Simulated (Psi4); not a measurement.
# BH2Cl: geometry relaxation

System: BH2Cl, SMILES BCl.
Method: CAM-B3LYP/STO-3G, RKS (Psi4 1.11).

The geometry comes from this level: PBE0-D4/def2-TZVP (4 decimals).

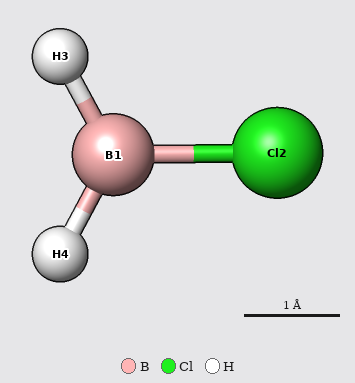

**Figure 1.** The input geometry (ball-and-stick view, seen on its broad side; atoms are numbered from 1 in the order of the input).

**Input (run_ase.py)**
```python
import numpy as np
from ase.calculators.psi4 import Psi4
from ase.io import read
from ase.optimize import LBFGS

mol = read('bclh2.sdf')
calc = Psi4(atoms=mol, method='cam-b3lyp', basis='STO-3G', memory='1600MB', num_threads=1, charge=0, multiplicity=1, label='bclh2')
mol.calc = calc

opt = LBFGS(mol)
done = opt.run(fmax=0.01, steps=60)
print('converged:', done)
for s, p in zip(mol.symbols, mol.positions):
    print(f'{s:2s} {p[0]:12.6f} {p[1]:12.6f} {p[2]:12.6f}')
```

**File bclh2.sdf**
```

     RDKit          3D

  4  3  0  0  0  0  0  0  0  0999 V2000
   -0.1167    0.0217   -0.0753 B   0  0  0  0  0  0  0  0  0  0  0  0
    1.3650   -0.3953    0.7212 Cl  0  0  0  0  0  0  0  0  0  0  0  0
   -1.1062   -0.5595    0.2404 H   0  0  0  0  0  0  0  0  0  0  0  0
   -0.0866    0.8728   -0.9066 H   0  0  0  0  0  0  0  0  0  0  0  0
  2  1  1  0
  3  1  1  0
  4  1  1  0
M  END
$$$$
```

Hardware: 1 thread of AMD EPYC (Zen 5), 32 GiB of memory available, shared host.

Launched with:
```bash
python run_ase.py
```

**What the program printed**
```
gradient() will perform analytic gradient computation.

   => Loading Basis Set <=

    Name: STO-3G
    Role: ORBITAL
    Keyword: BASIS

         ---------------------------------------------------------
                                   SCF
                              RKS Reference
                        1 Threads,   1525 MiB Core
         ---------------------------------------------------------

  ==> Geometry <==

    Molecular point group: c1
    Full point group: C1

    Geometry (in Angstrom), charge = 0, multiplicity = 1:

       Center              X                  Y                   Z               Mass
    ------------   -----------------  -----------------  -----------------  -----------------
         B           -1.076615109817     0.302968942877    -0.578709461666    11.009305360000
         CL           0.428408037422    -0.120557721614     0.230280811089    34.968852682000
         H           -2.052242316096    -0.266091391643    -0.271382272822     1.007825032230
         H           -1.051622887878     1.139544195353    -1.397028935970     1.007825032230

  Running in c1 symmetry.

  Rotational constants: A =      7.88229  B =      0.51269  C =      0.48138 [cm^-1]
  Rotational constants: A = 236305.19422  B =  15369.99362  C =  14431.33651 [MHz]
  Nuclear repulsion =   37.426374679688465

  Charge       = 0
  Multiplicity = 1
  Electrons    = 24
  Nalpha       = 12
  Nbeta        = 12

  ==> Algorithm <==

  SCF Algorithm Type is DF.
  DIIS enabled.
  MOM disabled.
  Fractional occupation disabled.
  Guess Type is SAD.
  Energy threshold   = 1.00e-08
  Density threshold  = 1.00e-08
  Integral threshold = 1.00e-12

  ==> Primary Basis <==

  Basis Set: STO-3G
    Blend: STO-3G
    Number of shells: 10
    Number of basis functions: 16
    Number of Cartesian functions: 16
    Spherical Harmonics?: true
    Max angular momentum: 1

  ==> DFT Potential <==

   => LibXC <=

    Version 7.1.2

   => Composite Functional: CAM-B3LYP <=

    CAM-B3LYP Hyb-GGA Exchange-Correlation Functional

    Deriv               =              1
    GGA                 =           TRUE
    Meta                =          FALSE

    Exchange Hybrid     =           TRUE
    MP2 Hybrid          =          FALSE

   => Exchange Functionals <=

    0.3500         Becke 88 [omega = 0.3300]
    0.4600   Short-range recipe for B88 functional - erf [omega = 0.3300]

   => Exact (HF) Exchange <=

    0.4600            HF,LR [omega = 0.3300]
    0.1900               HF

   => Correlation Functionals <=

    0.1900   Vosko, Wilk & Nusair (VWN5)
    0.8100   Lee, Yang & Parr

   => LibXC Density Thresholds  <==

    XC_HYB_GGA_XC_CAM_B3LYP:  1.00E-14

   => Molecular Quadrature <=

    Radial Scheme          =       TREUTLER
    Pruning Scheme         =           NONE
    Nuclear Scheme         =       TREUTLER

    Blocking Scheme        =         OCTREE
    BS radius alpha        =              1
    Pruning alpha          =              1
    Radial Points          =             75
    Spherical Points       =            302
    Total Points           =          84350
    Total Blocks           =            689
    Max Points             =            256
    Max Functions          =             16
    Weights Tolerance      =       1.00E-15

   => Loading Basis Set <=

    Name: (STO-3G AUX)
    Role: JKFIT
    Keyword: DF_BASIS_SCF

  ==> Integral Setup <==

  DFHelper Memory: AOs need 0.002 GiB; user supplied 1.087 GiB.
  SCF_SUBTYPE=INCORE selected. In-core MEM_DF algorithm will be used.
  Using in-core AOs.

  ==> MemDFJK: Density-Fitted J/K Matrices <==

    J tasked:                   Yes
    K tasked:                   Yes
    wK tasked:                  Yes
    Omega:                3.300E-01
    Memory [MiB]:              1113
    Algorithm:                 Core
    Schwarz Cutoff:           1E-12
    Mask sparsity (%):       0.0000
    Fitting Condition:        1E-10

   => Auxiliary Basis Set <=

  Basis Set: (STO-3G AUX)
    Blend: DEF2-UNIVERSAL-JKFIT
    Number of shells: 75
    Number of basis functions: 239
    Number of Cartesian functions: 284
    Spherical Harmonics?: true
    Max angular momentum: 4

  Cached 100.0% of DFT collocation blocks in 0.030 [GiB].

  Minimum eigenvalue in the overlap matrix is 2.5393245563E-01.
  Reciprocal condition number of the overlap matrix is 1.2780453674E-01.
    Using symmetric orthogonalization.

  ==> Pre-Iterations <==

  SCF Guess: Superposition of Atomic Densities via on-the-fly atomic UHF (no occupation information).

   -------------------------
    Irrep   Nso     Nmo
   -------------------------
     A         16      16
   -------------------------
    Total      16      16
   -------------------------

  ==> Iterations <==

                           Total Energy        Delta E     RMS |[F,P]|

   @DF-RKS iter SAD:  -479.96397950704204   -4.79964e+02   0.00000e+00
   @DF-RKS iter   1:  -480.85942711072806   -8.95448e-01   1.39656e-02 ADIIS/DIIS
   @DF-RKS iter   2:  -480.88581997303476   -2.63929e-02   9.30139e-03 ADIIS/DIIS
   @DF-RKS iter   3:  -480.90332911002247   -1.75091e-02   5.76569e-04 ADIIS/DIIS
   @DF-RKS iter   4:  -480.90340800514474   -7.88951e-05   3.42783e-05 DIIS
   @DF-RKS iter   5:  -480.90340857978737   -5.74643e-07   6.75636e-06 DIIS
   @DF-RKS iter   6:  -480.90340860418155   -2.43942e-08   1.55078e-06 DIIS
   @DF-RKS iter   7:  -480.90340860534735   -1.16580e-09   4.30203e-08 DIIS
   @DF-RKS iter   8:  -480.90340860534781   -4.54747e-13   3.46803e-09 DIIS
  Energy and wave function converged.

  ==> Post-Iterations <==

   Electrons on quadrature grid:
      Ntotal   =   24.0000042619 ; deviation = 4.262e-06

    Orbital Energies [Eh]
    ---------------------

    Doubly Occupied:

       1A   -100.549560     2A     -9.346497     3A     -7.124221
       4A     -7.114494     5A     -7.110703     6A     -6.711119
       7A     -0.867471     8A     -0.557067     9A     -0.445825
      10A     -0.418606    11A     -0.362665    12A     -0.315026

    Virtual:

      13A      0.067784    14A      0.313229    15A      0.516285
      16A      0.578159

    Final Occupation by Irrep:
              A
    DOCC [    12 ]
    NA   [    12 ]
    NB   [    12 ]

  @DF-RKS Final Energy:  -480.90340860534781

   => Energetics <=

    Nuclear Repulsion Energy =             37.4263746796884647
    One-Electron Energy =                -737.6248725690581978
    Two-Electron Energy =                 244.2329122865994293
    DFT Exchange-Correlation Energy =     -24.9378230025775274
    Empirical Dispersion Energy =           0.0000000000000000
    VV10 Nonlocal Energy =                  0.0000000000000000
    Total Energy =                       -480.9034086053478063

Computation Completed

Properties will be evaluated at   0.000000,   0.000000,   0.000000 [a0]

Properties computed using the SCF density matrix

 Multipole Moments:

 ------------------------------------------------------------------------------------
     Multipole            Electronic (a.u.)      Nuclear  (a.u.)        Total (a.u.)
 ------------------------------------------------------------------------------------

 L = 1.  Multiply by 2.5417464519 to convert [e a0] to [Debye]
 Dipole X            :          1.8877455           -2.2752380           -0.3874925
 Dipole Y            :         -0.5312254            0.6402699            0.1090446
 Dipole Z            :          1.0147143           -1.2230019           -0.2082876
 Magnitude           :                                                    0.4532382

 ------------------------------------------------------------------------------------

	total time  =          1 seconds =       0.02 minutes

         ------------------------------------------------------------
                                   SCF GRAD
         ------------------------------------------------------------

  ==> Geometry <==

    Molecular point group: c1
    Full point group: C1

    Geometry (in Angstrom), charge = 0, multiplicity = 1:

       Center              X                  Y                   Z               Mass
    ------------   -----------------  -----------------  -----------------  -----------------
         B           -1.076615109817     0.302968942877    -0.578709461666    11.009305360000
         CL           0.428408037422    -0.120557721614     0.230280811089    34.968852682000
         H           -2.052242316096    -0.266091391643    -0.271382272822     1.007825032230
         H           -1.051622887878     1.139544195353    -1.397028935970     1.007825032230

  Nuclear repulsion =   37.426374679688465

  ==> Basis Set <==

  Basis Set: STO-3G
    Blend: STO-3G
    Number of shells: 10
    Number of basis functions: 16
    Number of Cartesian functions: 16
    Spherical Harmonics?: true
    Max angular momentum: 1

  ==> DFJKGrad: Density-Fitted SCF Gradients <==

    Gradient:                    1
    J tasked:                  Yes
    K tasked:                  Yes
    wK tasked:                 Yes
    Omega:               3.300E-01
    Integrals threads:           1
    Memory [MiB]:             1144
    Schwarz Cutoff:          1E-12
    Fitting Condition:       1E-10

   => Auxiliary Basis Set <=

  Basis Set: (STO-3G AUX)
    Blend: DEF2-UNIVERSAL-JKFIT
    Number of shells: 75
    Number of basis functions: 239
    Number of Cartesian functions: 284
    Spherical Harmonics?: true
    Max angular momentum: 4

  ==> DFT Potential <==

   => LibXC <=

    Version 7.1.2

   => Composite Functional: CAM-B3LYP <=

    CAM-B3LYP Hyb-GGA Exchange-Correlation Functional

    Deriv               =              1
    GGA                 =           TRUE
    Meta                =          FALSE

    Exchange Hybrid     =           TRUE
    MP2 Hybrid          =          FALSE

   => Exchange Functionals <=

    0.3500         Becke 88 [omega = 0.3300]
    0.4600   Short-range recipe for B88 functional - erf [omega = 0.3300]

   => Exact (HF) Exchange <=

    0.4600            HF,LR [omega = 0.3300]
    0.1900               HF

   => Correlation Functionals <=

    0.1900   Vosko, Wilk & Nusair (VWN5)
    0.8100   Lee, Yang & Parr

   => LibXC Density Thresholds  <==

    XC_HYB_GGA_XC_CAM_B3LYP:  1.00E-14

   => Molecular Quadrature <=

    Radial Scheme          =       TREUTLER
    Pruning Scheme         =           NONE
    Nuclear Scheme         =       TREUTLER

    Blocking Scheme        =         OCTREE
    BS radius alpha        =              1
    Pruning alpha          =              1
    Radial Points          =             75
    Spherical Points       =            302
    Total Points           =          84350
    Total Blocks           =            689
    Max Points             =            256
    Max Functions          =             16
    Weights Tolerance      =       1.00E-15

  -Total Gradient:
     Atom            X                  Y                   Z
    ------   -----------------  -----------------  -----------------
       1       -0.000033949077     0.000009532717    -0.000018022136
       2        0.000021127965    -0.000006072494     0.000011432575
       3        0.000024648091     0.000016965648    -0.000010395139
       4       -0.000003924301    -0.000022649737     0.000021232590

	total time  =          0 seconds =       0.00 minutes
```

**Standard output**
```
Step     Time          Energy          fmax
LBFGS:    0 00:59:05   -13086.023900        1.330824
LBFGS:    1 00:59:06   -13086.045528        0.220214
LBFGS:    2 00:59:07   -13086.046475        0.124599
LBFGS:    3 00:59:08   -13086.047765        0.116566
LBFGS:    4 00:59:09   -13086.048092        0.090170
LBFGS:    5 00:59:10   -13086.048259        0.029858
LBFGS:    6 00:59:10   -13086.048288        0.010702
LBFGS:    7 00:59:11   -13086.048292        0.002036
converged: True
B     -0.124743     0.023934    -0.079586
Cl     1.380280    -0.399593     0.729405
H     -1.100370    -0.545127     0.227741
H     -0.099751     0.860509    -0.897905
```

**Trajectory as extended XYZ (Å, eV, eV/Å), 8 frames, from step=0 to step=7**
```
4
Properties=species:S:1:pos:R:3:forces:R:3 step=0 energy=-13086.02401
B    -0.1167    0.0217   -0.0753   -1.1392   0.3182  -0.6099
Cl    1.3650   -0.3953    0.7212    0.7617  -0.2142   0.4093
H    -1.1062   -0.5595    0.2404    0.4683   0.3404  -0.2139
H    -0.0866    0.8728   -0.9066   -0.0914  -0.4443   0.4142
4
Properties=species:S:1:pos:R:3:forces:R:3 step=1 energy=-13086.04564
B    -0.1373    0.0275   -0.0863    0.1885  -0.0526   0.1010
Cl    1.3716   -0.3971    0.7247   -0.0614   0.0173  -0.0331
H    -1.1038   -0.5534    0.2350   -0.0065   0.0983  -0.0986
H    -0.0922    0.8677   -0.9030   -0.1209  -0.0628   0.0305
4
Properties=species:S:1:pos:R:3:forces:R:3 step=2 energy=-13086.04658
B    -0.1351    0.0269   -0.0852    0.0845  -0.0238   0.0455
Cl    1.3709   -0.3970    0.7244    0.0117  -0.0032   0.0062
H    -1.1038   -0.5520    0.2336    0.0056   0.0893  -0.0867
H    -0.0939    0.8667   -0.9025   -0.1022  -0.0622   0.0347
4
Properties=species:S:1:pos:R:3:forces:R:3 step=3 energy=-13086.04787
B    -0.1321    0.0260   -0.0836   -0.0402   0.0112  -0.0215
Cl    1.3702   -0.3968    0.7240    0.0997  -0.0280   0.0535
H    -1.1045   -0.5470    0.2285   -0.0117   0.0342  -0.0367
H    -0.1003    0.8637   -0.9012   -0.0482  -0.0172   0.0044
4
Properties=species:S:1:pos:R:3:forces:R:3 step=4 energy=-13086.04820
B    -0.1323    0.0261   -0.0837   -0.0303   0.0083  -0.0161
Cl    1.3704   -0.3968    0.7241    0.0771  -0.0217   0.0414
H    -1.1059   -0.5444    0.2256   -0.0246   0.0054  -0.0117
H    -0.1042    0.8627   -0.9012   -0.0227   0.0081  -0.0139
4
Properties=species:S:1:pos:R:3:forces:R:3 step=5 energy=-13086.04837
B    -0.1333    0.0263   -0.0842   -0.0013   0.0003  -0.0007
Cl    1.3709   -0.3969    0.7244    0.0255  -0.0072   0.0137
H    -1.1081   -0.5426    0.2233   -0.0214  -0.0092   0.0035
H    -0.1079    0.8625   -0.9020   -0.0033   0.0161  -0.0168
4
Properties=species:S:1:pos:R:3:forces:R:3 step=6 energy=-13086.04839
B    -0.1338    0.0265   -0.0844    0.0047  -0.0013   0.0025
Cl    1.3711   -0.3970    0.7245    0.0032  -0.0009   0.0017
H    -1.1092   -0.5424    0.2228   -0.0088  -0.0053   0.0030
H    -0.1088    0.8628   -0.9026    0.0005   0.0077  -0.0074
4
Properties=species:S:1:pos:R:3:forces:R:3 step=7 energy=-13086.04840
B    -0.1339    0.0265   -0.0845    0.0018  -0.0005   0.0009
Cl    1.3711   -0.3970    0.7245   -0.0011   0.0003  -0.0006
H    -1.1095   -0.5426    0.2228   -0.0013  -0.0009   0.0005
H    -0.1089    0.8631   -0.9028    0.0002   0.0012  -0.0011
```

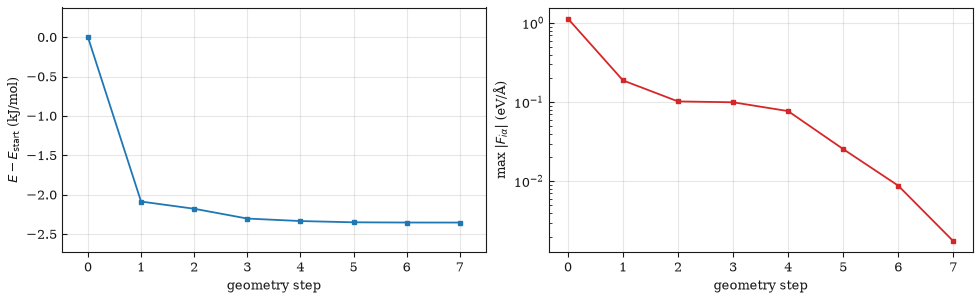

**Figure 2.** Progress of the relaxation, step by step (steps are counted from 0).

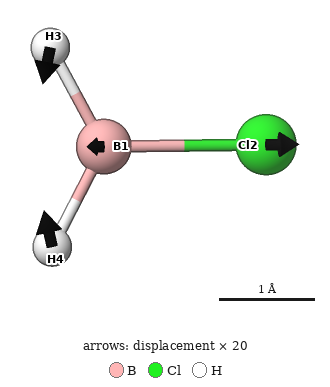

**Figure 3.** The starting structure with the displacements as black arrows, magnified 20 times (ball-and-stick view, seen at a tilt). The two geometries are laid on each other by the best rigid fit. The largest moves after the best rigid fit, 0.020 Å, are those of H3 and H4. By element the largest moves are H 0.020 Å, Cl 0.018 Å, B 0.009 Å. Among the contacts that change: B1–Cl2 1.733 → 1.760 Å, B1–H3 1.190 → 1.171 Å. Over 7 geometry steps the energy falls by 2.35 kJ/mol. The largest force component goes from 1.1 to 0.0018 eV/Å. (Atoms are counted from 1 in the order of the input.)

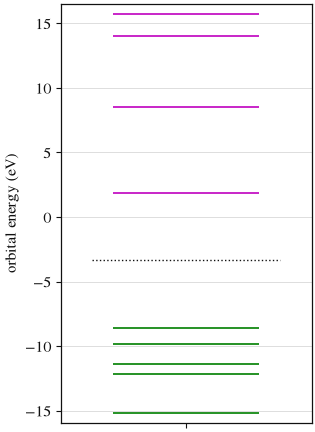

**Figure 4.** Orbital energies near the frontier; the dotted line parts filled from empty levels, and levels within 0.02 eV of each other stand side by side. Highest filled −8.57 eV, lowest empty 1.84 eV, 10.41 eV apart.

**Results in brief**

```tsv
quantity	value
outcome	converged
total energy	−480.903409 hartree
basis functions	16
HOMO	−8.57 eV
LUMO	1.84 eV
dipole moment	1.15 D
wall time	8.1 s
peak memory	0.32 GiB
```
